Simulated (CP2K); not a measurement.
# Ethynylallene: bond lengths and angles

Ethynylallene (C₅H₄), its geometry optimised with PBE in CP2K. Hydrogen atoms carry no label.

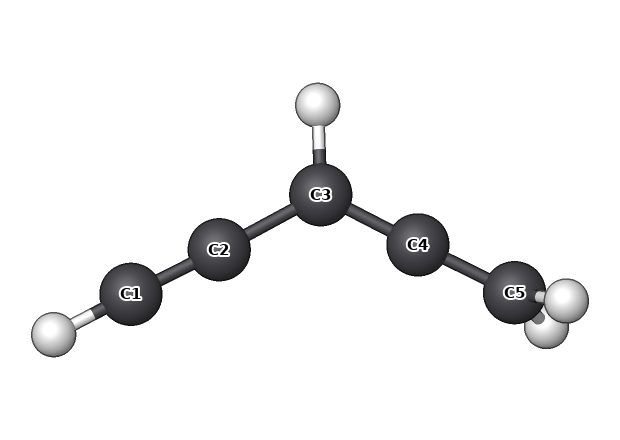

All atoms other than hydrogen lie in one plane, to within 0.01 Å. Among the bonds without hydrogen the shortest is a C–C bond with 1.215 Å, the longest a C–C bond with 1.421 Å.

| bond | length (Å) |
| --- | --- |
| C1–C2 | 1.215 |
| C2–C3 | 1.421 |
| C3–C4 | 1.322 |
| C4–C5 | 1.305 |

| angle | degrees |
| --- | --- |
| C1–C2–C3 | 178.3 |
| C2–C3–C4 | 124.0 |
| C3–C4–C5 | 179.0 |

Cost of the run (CP2K, relaxation, PBE, C5H4, 9 atoms, basis TZV2P-MOLOPT): 4.1 min of wall time on 2 threads of Arm Neoverse V1, shared host.
